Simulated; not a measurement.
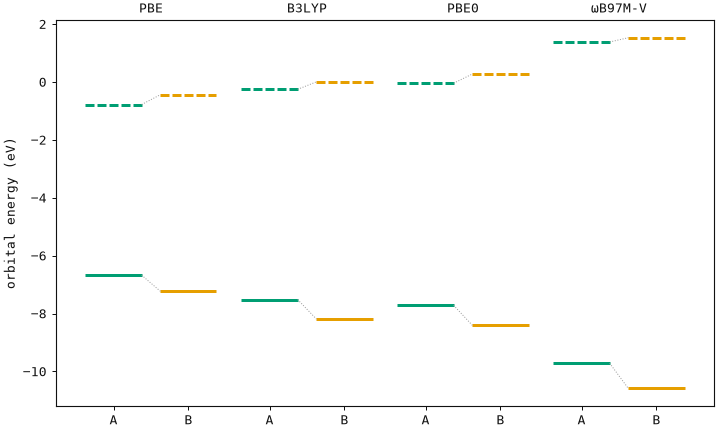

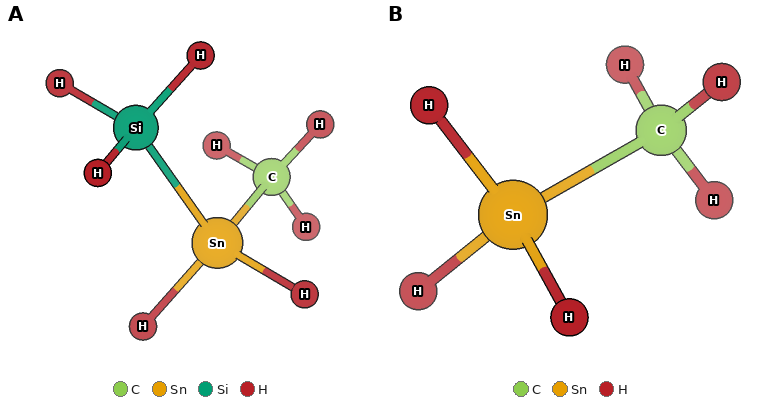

One change: A, CH₈SiSn (SMILES [CH3][SnH2][SiH3]), becomes B, CH₆Sn (SMILES [CH3][SnH3]). SiH₃ on Sn is replaced by H. HOMO (solid) and LUMO (dashed) computed in def2-TZVPP at PBE0-D4/def2-TZVP geometries, both minima by their frequencies, gas phase. Empty levels above zero depend strongly on the basis.

Q: What does the change do to HOMO and LUMO?

A: PBE: the HOMO falls by 0.56 eV, the LUMO rises by 0.34 eV, and the separation goes from 5.89 to 6.79 eV. B3LYP: the HOMO falls by 0.67 eV, the LUMO rises by 0.26 eV, and the separation goes from 7.26 to 8.19 eV. PBE0: the HOMO falls by 0.69 eV, the LUMO rises by 0.32 eV, and the separation goes from 7.67 to 8.68 eV. ωB97M-V: the HOMO falls by 0.87 eV, the LUMO rises by 0.15 eV, and the separation goes from 11.10 to 12.12 eV.

Q: Do the functionals agree on the effect?

A: They agree on the direction for both levels; the HOMO shift lies between −0.87 and −0.56 eV and the LUMO shift between 0.15 and 0.34 eV, while the separations themselves differ by up to 5.3 eV between functionals.

Note: core potentials past krypton; spin-orbit coupling is left out, and with Sn it can shift these values.
